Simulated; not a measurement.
System: CuAu in the L11 ordering, space group R-3m.

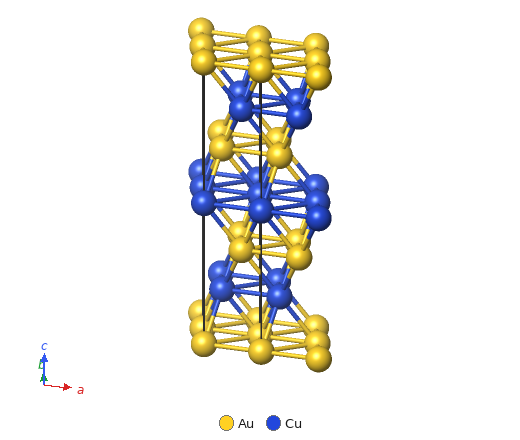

The structure (gold yellow, copper blue). 2×2×1 conventional cells are drawn. Some periodic images of atoms are drawn too.

The structure is trigonal, space group R-3m (No. 166). Conventional cell: a = 2.831 Å, b = 2.831 Å, c = 12.556 Å, α = 90.00°, β = 90.00°, γ = 120.00°. Nearest to Au lie 6 Cu at 2.66 Å and 6 Au at 2.83 Å. Nearest to Cu lie 6 Au at 2.66 Å and 6 Cu at 2.83 Å. Farther neighbours are not listed.

```xyz
2
Lattice="3.7506 1.7492 1.7492 1.7492 3.7506 1.7492 1.7492 1.7492 3.7506" Properties=species:S:1:pos:R:3 pbc="T T T"
Au    0.0000    0.0000    0.0000
Cu    3.6245    3.6245    3.6245
```

Level of theory: DFT PBEsol, scalar-relativistic, plane waves, PAW. Settings: cutoff 420 eV, 6×6×6 k-mesh, Methfessel-Paxton occupations, smearing width 0.2 eV, 12×12×12 scattering mesh, electron occupations off, 2×2×2 q-mesh. No spin–orbit coupling, which matters for Au. The structure is a hand-built model.

Phonon-limited, linearised Boltzmann equation on a 12x12x12 mesh.

The structure was built from a prototype and need not be the compound's stable phase.

Give the resistivity against temperature at this level of theory.

Above the Debye range the phonon population grows as T, and so does the scattering: the resistivity is close to linear in T. The resistivity, along x is 3.50 μΩ cm at 300 K, going as T^1.0 above 200 K.

The resistivity, along x by temperature:

```csv
temperature (K),"resistivity, along x (μΩ cm)"
20,0.0427
50,0.346
77,0.703
100,1.01
150,1.66
200,2.28
300,3.50
400,4.72
600,7.13
800,9.53
```

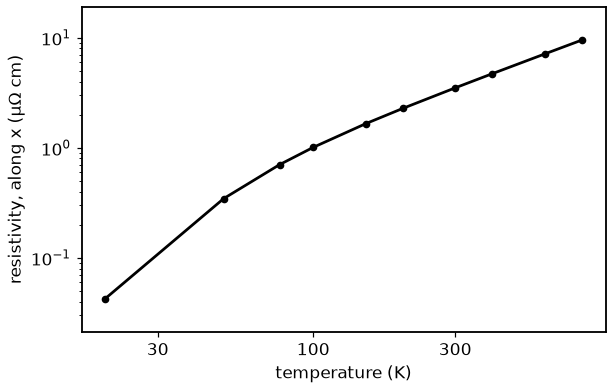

Resistivity, along x, plotted against temperature.

Measured cost: 70 s on 4 threads of Intel Xeon Platinum 8488C (Sapphire Rapids), shared host (DFPT phonons and electron-phonon coupling, PBEsol, CuAu, 2 atoms, k-mesh 6×6×6, cutoff 420 eV, q-mesh 2×2×2, dense mesh 12×12×12).

[Logs are printed without paths, hosts, clocks, repeated set-up lines and the standing remarks that a program may print on its own settings, such as how far it seeks lower states.]

[Hosts, paths, dates, database ids (printed as entryN), source tags and the programs' standing remarks are cut or masked in the printed files.]
